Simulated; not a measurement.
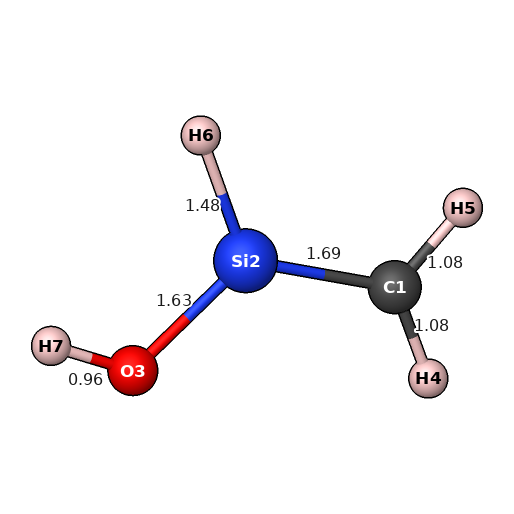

The numbers beside the sticks are distances in Å. Sticks don't show bond order. The computed structure is the end point of a PBE0-D4/def2-TZVP optimisation. No frequency run is at hand to confirm it as a minimum.

**Assign a bond order to each marked bond.**

C1–Si2 double; C1–H4 single; C1–H5 single; Si2–O3 single; Si2–H6 single; O3–H7 single.

**Give the structure as SMILES.**

C=[SiH]O

The PBE0-D4/def2-TZVP relaxation behind this (7 atoms in its input) needed 18 s on 2 threads (processor not recorded). The program was a development build.
